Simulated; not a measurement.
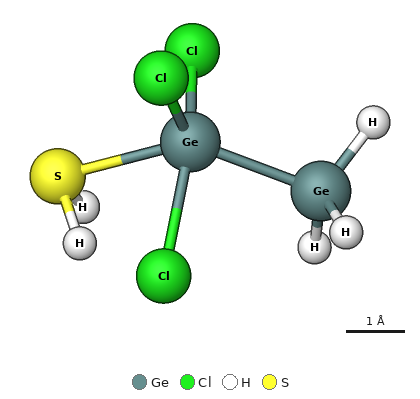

The structure as given in the input (ball-and-stick view, seen at a tilt). Sticks mark near contacts. Bond lengths as drawn: Cl–Ge 2.17 to 2.58 Å, Ge–Ge 2.46 Å, Ge–H 1.54 to 1.55 Å, Ge–S 2.52 Å and H–S 1.36 to 1.46 Å.

**Ge2H5SCl3: molecular dynamics (part 1 of 3)**

- system: Ge2H5SCl3
- method: RKS PBE/def2-SVP

It belongs to a series of runs on one base structure; here: dynamics from the highest image of the converged band.

**Input**
```yaml
crystal:
  periodic: [false, false, false]
  atoms:
    - { symbol: Ge, position_ang: [-0.632405, -0.102326, -0.150061] }
    - { symbol: Cl, position_ang: [-0.199, -1.447867, 2.010929] }
    - { symbol: Cl, position_ang: [1.288736, 0.913885, -0.175099] }
    - { symbol: Cl, position_ang: [-1.863155, 1.080037, -1.63332] }
    - { symbol: Ge, position_ang: [-0.906479, -2.311103, -1.195363] }
    - { symbol: H, position_ang: [-2.279042, -2.829402, -0.703191] }
    - { symbol: H, position_ang: [-0.911249, -2.119759, -2.73277] }
    - { symbol: H, position_ang: [0.249337, -3.213636, -0.710414] }
    - { symbol: S, position_ang: [-1.786722, 1.205237, 1.672905] }
    - { symbol: H, position_ang: [-2.992086, 0.595599, 1.481235] }
    - { symbol: H, position_ang: [-1.224935, 0.066936, 2.393049] }
basis:
  gaussian: { orbitals: def2-SVP }
hamiltonian:
  xc: pbe
md:
  timestep: 0.5
  n_steps: 200
  ensemble: nve
  temperature: 100.0
  initial_velocities: maxwell_boltzmann
  seed: 5154
```

Run as:
```bash
dft run input.yaml --threads 4 --pin off --max-ram 5120MiB --backend cpu --events-out ev --progress --plain --runs-dir out
```

**Log**
```
Engine: dft, aarch64-unknown-linux-gnu
Functional definition: PBE
  parameter kappa = 0.804
  parameter beta = 0.06672455060314922
  exchange = pbe_x(kappa = kappa, mu = beta*pi^2/3)
  correlation = pbe_c(beta = beta)
1782 factors; their error is unknown
mean field evaluation 1: about -161455.1749 eV, gradient 3.5e1 eV
mean field evaluation 2: about -161449.2883 eV, gradient 6.1e1 eV
mean field evaluation 4: about -161457.3746 eV, gradient 2.8e0 eV
mean field evaluation 8: about -161457.3930 eV, gradient 4.4e-1 eV
mean field evaluation 16: about -161457.2733 eV, gradient 1.7e-4 eV
mean field -161457.27327227 eV, -5933.4453530853 hartree, gradient 1.5e-5 eV, S^2 0.000000; 0 other end points of the search recorded, 0 dependent functions left out
the calculation of the forces begins
reference -161457.27331092 eV, -5933.4453545059 hartree; 68, 68 occupied and 93, 93 virtual orbitals, 1782 factors
md step     0: t =     0.00 fs  T =   100.0 K  F+E_penalty+E_count = -161457.27327227 eV  E_kin = 0.116334 eV  conserved = -161457.15693827 eV  (29 SCF iters)
these checks for a lower state are left out or cut short: starts, cluster_reference, orbital_swaps, neighbouring_geometries, increment
1782 factors; their error is unknown
mean field -161457.27257005 eV, -5933.4453272792 hartree, gradient 3.2e-5 eV, S^2 0.000000; 0 other end points of the search recorded, 0 dependent functions left out
the calculation of the forces begins
reference -161457.27260871 eV, -5933.4453286999 hartree; 68, 68 occupied and 93, 93 virtual orbitals, 1782 factors
md step     1: t =     0.50 fs  T =    99.4 K  F+E_penalty+E_count = -161457.27257005 eV  E_kin = 0.115640 eV  conserved = -161457.15693031 eV  (27 SCF iters)
[... from here on the SCF iterations and repeated set-up lines of each step are left out, up to the last step ...]
md step     2: t =     1.00 fs  T =    97.6 K  F+E_penalty+E_count = -161457.27042408 eV  E_kin = 0.113511 eV  conserved = -161457.15691298 eV  (27 SCF iters)
md step     3: t =     1.50 fs  T =    94.7 K  F+E_penalty+E_count = -161457.26710292 eV  E_kin = 0.110214 eV  conserved = -161457.15688884 eV  (27 SCF iters)
md step     4: t =     2.00 fs  T =    91.2 K  F+E_penalty+E_count = -161457.26298136 eV  E_kin = 0.106120 eV  conserved = -161457.15686148 eV  (27 SCF iters)
md step     5: t =     2.50 fs  T =    87.4 K  F+E_penalty+E_count = -161457.25848429 eV  E_kin = 0.101649 eV  conserved = -161457.15683530 eV  (23 SCF iters)
md step     6: t =     3.00 fs  T =    83.6 K  F+E_penalty+E_count = -161457.25402760 eV  E_kin = 0.097215 eV  conserved = -161457.15681272 eV  (23 SCF iters)
md step     7: t =     3.50 fs  T =    80.1 K  F+E_penalty+E_count = -161457.24997086 eV  E_kin = 0.093175 eV  conserved = -161457.15679634 eV  (23 SCF iters)
md step     8: t =     4.00 fs  T =    77.2 K  F+E_penalty+E_count = -161457.24657724 eV  E_kin = 0.089790 eV  conserved = -161457.15678737 eV  (23 SCF iters)
md step     9: t =     4.50 fs  T =    75.0 K  F+E_penalty+E_count = -161457.24399029 eV  E_kin = 0.087204 eV  conserved = -161457.15678654 eV  (23 SCF iters)
md step    10: t =     5.00 fs  T =    73.4 K  F+E_penalty+E_count = -161457.24222451 eV  E_kin = 0.085431 eV  conserved = -161457.15679392 eV  (24 SCF iters)
md step    11: t =     5.50 fs  T =    72.5 K  F+E_penalty+E_count = -161457.24116943 eV  E_kin = 0.084362 eV  conserved = -161457.15680743 eV  (24 SCF iters)
md step    12: t =     6.00 fs  T =    72.0 K  F+E_penalty+E_count = -161457.24061148 eV  E_kin = 0.083786 eV  conserved = -161457.15682540 eV  (24 SCF iters)
md step    13: t =     6.50 fs  T =    71.7 K  F+E_penalty+E_count = -161457.24026429 eV  E_kin = 0.083419 eV  conserved = -161457.15684571 eV  (24 SCF iters)
md step    14: t =     7.00 fs  T =    71.3 K  F+E_penalty+E_count = -161457.23980892 eV  E_kin = 0.082944 eV  conserved = -161457.15686519 eV  (24 SCF iters)
md step    15: t =     7.50 fs  T =    70.5 K  F+E_penalty+E_count = -161457.23894159 eV  E_kin = 0.082061 eV  conserved = -161457.15688063 eV  (24 SCF iters)
md step    16: t =     8.00 fs  T =    69.2 K  F+E_penalty+E_count = -161457.23742285 eV  E_kin = 0.080533 eV  conserved = -161457.15688961 eV  (27 SCF iters)
md step    17: t =     8.50 fs  T =    67.2 K  F+E_penalty+E_count = -161457.23512062 eV  E_kin = 0.078231 eV  conserved = -161457.15688983 eV  (27 SCF iters)
md step    18: t =     9.00 fs  T =    64.6 K  F+E_penalty+E_count = -161457.23204284 eV  E_kin = 0.075163 eV  conserved = -161457.15688016 eV  (23 SCF iters)
md step    19: t =     9.50 fs  T =    61.5 K  F+E_penalty+E_count = -161457.22835081 eV  E_kin = 0.071489 eV  conserved = -161457.15686167 eV  (22 SCF iters)
md step    20: t =    10.00 fs  T =    58.0 K  F+E_penalty+E_count = -161457.22434528 eV  E_kin = 0.067509 eV  conserved = -161457.15683669 eV  (23 SCF iters)
md step    21: t =    10.50 fs  T =    54.7 K  F+E_penalty+E_count = -161457.22042669 eV  E_kin = 0.063617 eV  conserved = -161457.15680934 eV  (22 SCF iters)
md step    22: t =    11.00 fs  T =    51.8 K  F+E_penalty+E_count = -161457.21703024 eV  E_kin = 0.060246 eV  conserved = -161457.15678459 eV  (22 SCF iters)
md step    23: t =    11.50 fs  T =    49.7 K  F+E_penalty+E_count = -161457.21454792 eV  E_kin = 0.057781 eV  conserved = -161457.15676741 eV  (30 SCF iters)
md step    24: t =    12.00 fs  T =    48.6 K  F+E_penalty+E_count = -161457.21325181 eV  E_kin = 0.056491 eV  conserved = -161457.15676131 eV  (22 SCF iters)
md step    25: t =    12.50 fs  T =    48.5 K  F+E_penalty+E_count = -161457.21323769 eV  E_kin = 0.056470 eV  conserved = -161457.15676792 eV  (23 SCF iters)
md step    26: t =    13.00 fs  T =    49.5 K  F+E_penalty+E_count = -161457.21440115 eV  E_kin = 0.057615 eV  conserved = -161457.15678641 eV  (23 SCF iters)
md step    27: t =    13.50 fs  T =    51.3 K  F+E_penalty+E_count = -161457.21645281 eV  E_kin = 0.059640 eV  conserved = -161457.15681295 eV  (23 SCF iters)
md step    28: t =    14.00 fs  T =    53.4 K  F+E_penalty+E_count = -161457.21897172 eV  E_kin = 0.062129 eV  conserved = -161457.15684318 eV  (23 SCF iters)
md step    29: t =    14.50 fs  T =    55.5 K  F+E_penalty+E_count = -161457.22147894 eV  E_kin = 0.064607 eV  conserved = -161457.15687162 eV  (22 SCF iters)
md step    30: t =    15.00 fs  T =    57.3 K  F+E_penalty+E_count = -161457.22352030 eV  E_kin = 0.066626 eV  conserved = -161457.15689385 eV  (23 SCF iters)
md step    31: t =    15.50 fs  T =    58.3 K  F+E_penalty+E_count = -161457.22473728 eV  E_kin = 0.067831 eV  conserved = -161457.15690677 eV  (28 SCF iters)
md step    32: t =    16.00 fs  T =    58.5 K  F+E_penalty+E_count = -161457.22491631 eV  E_kin = 0.068007 eV  conserved = -161457.15690919 eV  (27 SCF iters)
md step    33: t =    16.50 fs  T =    57.7 K  F+E_penalty+E_count = -161457.22400977 eV  E_kin = 0.067108 eV  conserved = -161457.15690146 eV  (27 SCF iters)
md step    34: t =    17.00 fs  T =    56.1 K  F+E_penalty+E_count = -161457.22213083 eV  E_kin = 0.065245 eV  conserved = -161457.15688572 eV  (27 SCF iters)
md step    35: t =    17.50 fs  T =    53.9 K  F+E_penalty+E_count = -161457.21952476 eV  E_kin = 0.062661 eV  conserved = -161457.15686414 eV  (22 SCF iters)
md step    36: t =    18.00 fs  T =    51.3 K  F+E_penalty+E_count = -161457.21652865 eV  E_kin = 0.059689 eV  conserved = -161457.15684011 eV  (22 SCF iters)
md step    37: t =    18.50 fs  T =    48.7 K  F+E_penalty+E_count = -161457.21352158 eV  E_kin = 0.056705 eV  conserved = -161457.15681685 eV  (22 SCF iters)
md step    38: t =    19.00 fs  T =    46.5 K  F+E_penalty+E_count = -161457.21087482 eV  E_kin = 0.054078 eV  conserved = -161457.15679670 eV  (22 SCF iters)
md step    39: t =    19.50 fs  T =    44.8 K  F+E_penalty+E_count = -161457.20890805 eV  E_kin = 0.052126 eV  conserved = -161457.15678202 eV  (23 SCF iters)
md step    40: t =    20.00 fs  T =    43.9 K  F+E_penalty+E_count = -161457.20785232 eV  E_kin = 0.051078 eV  conserved = -161457.15677477 eV  (23 SCF iters)
md step    41: t =    20.50 fs  T =    43.9 K  F+E_penalty+E_count = -161457.20782332 eV  E_kin = 0.051048 eV  conserved = -161457.15677555 eV  (22 SCF iters)
md step    42: t =    21.00 fs  T =    44.7 K  F+E_penalty+E_count = -161457.20880891 eV  E_kin = 0.052025 eV  conserved = -161457.15678428 eV  (22 SCF iters)
md step    43: t =    21.50 fs  T =    46.3 K  F+E_penalty+E_count = -161457.21066999 eV  E_kin = 0.053870 eV  conserved = -161457.15680008 eV  (23 SCF iters)
md step    44: t =    22.00 fs  T =    48.4 K  F+E_penalty+E_count = -161457.21315579 eV  E_kin = 0.056335 eV  conserved = -161457.15682089 eV  (23 SCF iters)
md step    45: t =    22.50 fs  T =    50.8 K  F+E_penalty+E_count = -161457.21593486 eV  E_kin = 0.059090 eV  conserved = -161457.15684437 eV  (24 SCF iters)
md step    46: t =    23.00 fs  T =    53.1 K  F+E_penalty+E_count = -161457.21863707 eV  E_kin = 0.061770 eV  conserved = -161457.15686714 eV  (24 SCF iters)
md step    47: t =    23.50 fs  T =    55.0 K  F+E_penalty+E_count = -161457.22090615 eV  E_kin = 0.064021 eV  conserved = -161457.15688551 eV  (26 SCF iters)
md step    48: t =    24.00 fs  T =    56.4 K  F+E_penalty+E_count = -161457.22245574 eV  E_kin = 0.065559 eV  conserved = -161457.15689657 eV  (26 SCF iters)
md step    49: t =    24.50 fs  T =    56.9 K  F+E_penalty+E_count = -161457.22311911 eV  E_kin = 0.066221 eV  conserved = -161457.15689768 eV  (28 SCF iters)
md step    50: t =    25.00 fs  T =    56.7 K  F+E_penalty+E_count = -161457.22288686 eV  E_kin = 0.065999 eV  conserved = -161457.15688809 eV  (26 SCF iters)
md step    51: t =    25.50 fs  T =    55.9 K  F+E_penalty+E_count = -161457.22191983 eV  E_kin = 0.065051 eV  conserved = -161457.15686907 eV  (26 SCF iters)
md step    52: t =    26.00 fs  T =    54.7 K  F+E_penalty+E_count = -161457.22053092 eV  E_kin = 0.063688 eV  conserved = -161457.15684282 eV  (26 SCF iters)
md step    53: t =    26.50 fs  T =    53.6 K  F+E_penalty+E_count = -161457.21913884 eV  E_kin = 0.062324 eV  conserved = -161457.15681451 eV  (24 SCF iters)
md step    54: t =    27.00 fs  T =    52.8 K  F+E_penalty+E_count = -161457.21819173 eV  E_kin = 0.061402 eV  conserved = -161457.15678981 eV  (24 SCF iters)
md step    55: t =    27.50 fs  T =    52.7 K  F+E_penalty+E_count = -161457.21807986 eV  E_kin = 0.061306 eV  conserved = -161457.15677388 eV  (24 SCF iters)
md step    56: t =    28.00 fs  T =    53.5 K  F+E_penalty+E_count = -161457.21905410 eV  E_kin = 0.062284 eV  conserved = -161457.15677033 eV  (24 SCF iters)
md step    57: t =    28.50 fs  T =    55.3 K  F+E_penalty+E_count = -161457.22116930 eV  E_kin = 0.064389 eV  conserved = -161457.15678034 eV  (24 SCF iters)
md step    58: t =    29.00 fs  T =    58.0 K  F+E_penalty+E_count = -161457.22426674 eV  E_kin = 0.067464 eV  conserved = -161457.15680226 eV  (24 SCF iters)
md step    59: t =    29.50 fs  T =    61.2 K  F+E_penalty+E_count = -161457.22800035 eV  E_kin = 0.071168 eV  conserved = -161457.15683185 eV  (24 SCF iters)
md step    60: t =    30.00 fs  T =    64.5 K  F+E_penalty+E_count = -161457.23190099 eV  E_kin = 0.075037 eV  conserved = -161457.15686378 eV  (28 SCF iters)
md step    61: t =    30.50 fs  T =    67.5 K  F+E_penalty+E_count = -161457.23546166 eV  E_kin = 0.078569 eV  conserved = -161457.15689235 eV  (28 SCF iters)
md step    62: t =    31.00 fs  T =    69.9 K  F+E_penalty+E_count = -161457.23822579 eV  E_kin = 0.081313 eV  conserved = -161457.15691281 eV  (28 SCF iters)
md step    63: t =    31.50 fs  T =    71.3 K  F+E_penalty+E_count = -161457.23986065 eV  E_kin = 0.082938 eV  conserved = -161457.15692268 eV  (28 SCF iters)
md step    64: t =    32.00 fs  T =    71.6 K  F+E_penalty+E_count = -161457.24020157 eV  E_kin = 0.083281 eV  conserved = -161457.15692098 eV  (28 SCF iters)
md step    65: t =    32.50 fs  T =    70.8 K  F+E_penalty+E_count = -161457.23926605 eV  E_kin = 0.082357 eV  conserved = -161457.15690883 eV  (28 SCF iters)
md step    66: t =    33.00 fs  T =    69.1 K  F+E_penalty+E_count = -161457.23723735 eV  E_kin = 0.080348 eV  conserved = -161457.15688902 eV  (28 SCF iters)
md step    67: t =    33.50 fs  T =    66.7 K  F+E_penalty+E_count = -161457.23442490 eV  E_kin = 0.077560 eV  conserved = -161457.15686464 eV  (28 SCF iters)
md step    68: t =    34.00 fs  T =    63.9 K  F+E_penalty+E_count = -161457.23121289 eV  E_kin = 0.074374 eV  conserved = -161457.15683934 eV  (28 SCF iters)
md step    69: t =    34.50 fs  T =    61.2 K  F+E_penalty+E_count = -161457.22800319 eV  E_kin = 0.071187 eV  conserved = -161457.15681623 eV  (24 SCF iters)
md step    70: t =    35.00 fs  T =    58.8 K  F+E_penalty+E_count = -161457.22516241 eV  E_kin = 0.068365 eV  conserved = -161457.15679748 eV  (23 SCF iters)
md step    71: t =    35.50 fs  T =    56.9 K  F+E_penalty+E_count = -161457.22298017 eV  E_kin = 0.066194 eV  conserved = -161457.15678619 eV  (30 SCF iters)
md step    72: t =    36.00 fs  T =    55.7 K  F+E_penalty+E_count = -161457.22163462 eV  E_kin = 0.064852 eV  conserved = -161457.15678291 eV  (22 SCF iters)
md step    73: t =    36.50 fs  T =    55.3 K  F+E_penalty+E_count = -161457.22117801 eV  E_kin = 0.064390 eV  conserved = -161457.15678765 eV  (22 SCF iters)
md step    74: t =    37.00 fs  T =    55.6 K  F+E_penalty+E_count = -161457.22153475 eV  E_kin = 0.064735 eV  conserved = -161457.15679964 eV  (22 SCF iters)
md step    75: t =    37.50 fs  T =    56.5 K  F+E_penalty+E_count = -161457.22251430 eV  E_kin = 0.065697 eV  conserved = -161457.15681728 eV  (23 SCF iters)
md step    76: t =    38.00 fs  T =    57.6 K  F+E_penalty+E_count = -161457.22383696 eV  E_kin = 0.066999 eV  conserved = -161457.15683809 eV  (23 SCF iters)
md step    77: t =    38.50 fs  T =    58.7 K  F+E_penalty+E_count = -161457.22517168 eV  E_kin = 0.068312 eV  conserved = -161457.15685972 eV  (23 SCF iters)
md step    78: t =    39.00 fs  T =    59.6 K  F+E_penalty+E_count = -161457.22617972 eV  E_kin = 0.069301 eV  conserved = -161457.15687880 eV  (24 SCF iters)
md step    79: t =    39.50 fs  T =    59.9 K  F+E_penalty+E_count = -161457.22656452 eV  E_kin = 0.069672 eV  conserved = -161457.15689272 eV  (27 SCF iters)
md step    80: t =    40.00 fs  T =    59.5 K  F+E_penalty+E_count = -161457.22611686 eV  E_kin = 0.069218 eV  conserved = -161457.15689844 eV  (28 SCF iters)
md step    81: t =    40.50 fs  T =    58.3 K  F+E_penalty+E_count = -161457.22475471 eV  E_kin = 0.067860 eV  conserved = -161457.15689486 eV  (28 SCF iters)
md step    82: t =    41.00 fs  T =    56.4 K  F+E_penalty+E_count = -161457.22254398 eV  E_kin = 0.065662 eV  conserved = -161457.15688191 eV  (24 SCF iters)
md step    83: t =    41.50 fs  T =    54.0 K  F+E_penalty+E_count = -161457.21969848 eV  E_kin = 0.062837 eV  conserved = -161457.15686118 eV  (23 SCF iters)
md step    84: t =    42.00 fs  T =    51.3 K  F+E_penalty+E_count = -161457.21655321 eV  E_kin = 0.059717 eV  conserved = -161457.15683582 eV  (23 SCF iters)
md step    85: t =    42.50 fs  T =    48.7 K  F+E_penalty+E_count = -161457.21351271 eV  E_kin = 0.056702 eV  conserved = -161457.15681035 eV  (23 SCF iters)
md step    86: t =    43.00 fs  T =    46.6 K  F+E_penalty+E_count = -161457.21098090 eV  E_kin = 0.054191 eV  conserved = -161457.15678960 eV  (23 SCF iters)
md step    87: t =    43.50 fs  T =    45.1 K  F+E_penalty+E_count = -161457.20928574 eV  E_kin = 0.052508 eV  conserved = -161457.15677774 eV  (23 SCF iters)
md step    88: t =    44.00 fs  T =    44.6 K  F+E_penalty+E_count = -161457.20861484 eV  E_kin = 0.051838 eV  conserved = -161457.15677729 eV  (23 SCF iters)
md step    89: t =    44.50 fs  T =    44.9 K  F+E_penalty+E_count = -161457.20897653 eV  E_kin = 0.052188 eV  conserved = -161457.15678814 eV  (23 SCF iters)
md step    90: t =    45.00 fs  T =    45.9 K  F+E_penalty+E_count = -161457.21019785 eV  E_kin = 0.053389 eV  conserved = -161457.15680846 eV  (23 SCF iters)
md step    91: t =    45.50 fs  T =    47.4 K  F+E_penalty+E_count = -161457.21195678 eV  E_kin = 0.055123 eV  conserved = -161457.15683420 eV  (23 SCF iters)
md step    92: t =    46.00 fs  T =    49.0 K  F+E_penalty+E_count = -161457.21384410 eV  E_kin = 0.056984 eV  conserved = -161457.15686058 eV  (23 SCF iters)
md step    93: t =    46.50 fs  T =    50.3 K  F+E_penalty+E_count = -161457.21543820 eV  E_kin = 0.058555 eV  conserved = -161457.15688308 eV  (27 SCF iters)
md step    94: t =    47.00 fs  T =    51.1 K  F+E_penalty+E_count = -161457.21637707 eV  E_kin = 0.059479 eV  conserved = -161457.15689809 eV  (28 SCF iters)
md step    95: t =    47.50 fs  T =    51.2 K  F+E_penalty+E_count = -161457.21641429 eV  E_kin = 0.059511 eV  conserved = -161457.15690372 eV  (28 SCF iters)
md step    96: t =    48.00 fs  T =    50.3 K  F+E_penalty+E_count = -161457.21545044 eV  E_kin = 0.058551 eV  conserved = -161457.15689966 eV  (29 SCF iters)
md step    97: t =    48.50 fs  T =    48.7 K  F+E_penalty+E_count = -161457.21353881 eV  E_kin = 0.056651 eV  conserved = -161457.15688737 eV  (28 SCF iters)
md step    98: t =    49.00 fs  T =    46.4 K  F+E_penalty+E_count = -161457.21086718 eV  E_kin = 0.053999 eV  conserved = -161457.15686866 eV  (28 SCF iters)
md step    99: t =    49.50 fs  T =    43.7 K  F+E_penalty+E_count = -161457.20772525 eV  E_kin = 0.050879 eV  conserved = -161457.15684633 eV  (24 SCF iters)
md step   100: t =    50.00 fs  T =    40.9 K  F+E_penalty+E_count = -161457.20446127 eV  E_kin = 0.047638 eV  conserved = -161457.15682330 eV  (23 SCF iters)
md step   101: t =    50.50 fs  T =    38.4 K  F+E_penalty+E_count = -161457.20143658 eV  E_kin = 0.044634 eV  conserved = -161457.15680252 eV  (23 SCF iters)
md step   102: t =    51.00 fs  T =    36.3 K  F+E_penalty+E_count = -161457.19898140 eV  E_kin = 0.042196 eV  conserved = -161457.15678575 eV  (23 SCF iters)
md step   103: t =    51.50 fs  T =    34.9 K  F+E_penalty+E_count = -161457.19735929 eV  E_kin = 0.040584 eV  conserved = -161457.15677523 eV  (24 SCF iters)
md step   104: t =    52.00 fs  T =    34.4 K  F+E_penalty+E_count = -161457.19673691 eV  E_kin = 0.039965 eV  conserved = -161457.15677217 eV  (24 SCF iters)
md step   105: t =    52.50 fs  T =    34.7 K  F+E_penalty+E_count = -161457.19716514 eV  E_kin = 0.040389 eV  conserved = -161457.15677648 eV  (23 SCF iters)
md step   106: t =    53.00 fs  T =    35.9 K  F+E_penalty+E_count = -161457.19857349 eV  E_kin = 0.041785 eV  conserved = -161457.15678812 eV  (24 SCF iters)
md step   107: t =    53.50 fs  T =    37.8 K  F+E_penalty+E_count = -161457.20077492 eV  E_kin = 0.043969 eV  conserved = -161457.15680585 eV  (23 SCF iters)
```

Cost: the PBE/def2-SVP dynamics run behind this (11 atoms in its input) took 8.2 min on 4 threads of Arm Neoverse V2, with a peak memory of 0.29 GiB. The host was shared with other jobs. The program was a development build.
